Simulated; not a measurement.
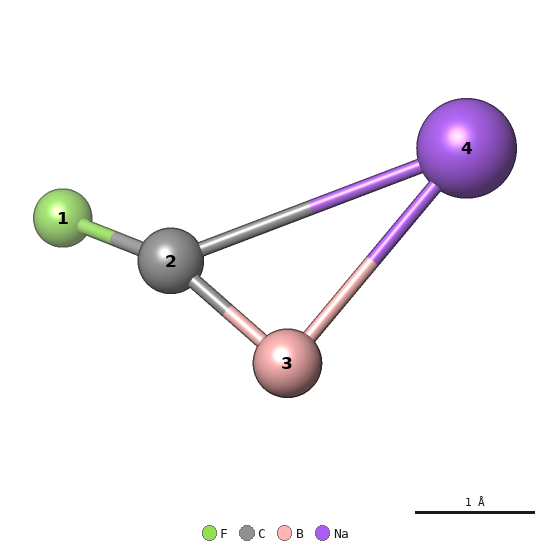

Orthographic view. Atoms fade into the background with distance from the viewer. The species is neutral and a spin doublet. The computed structure is the end point of a PBE0-D4/def2-TZVP optimisation. No frequency run is at hand to confirm it as a minimum.

Write a Z-matrix (Å, degrees) in the order of the atom numbers, with these reference atoms: 2 to 1; 3 to 2, 1; 4 to 3, 2, 1.

```
F  
C    1   1.306
B    2   1.394   1   152.9
Na   3   2.395   2    85.5   1   115.5
```

Timing: the PBE0-D4/def2-TZVP run behind this (4 atoms in its input) took 56 s on 2 threads of Arm Neoverse V1. The host was shared, so the time is rough. The program was a development build.
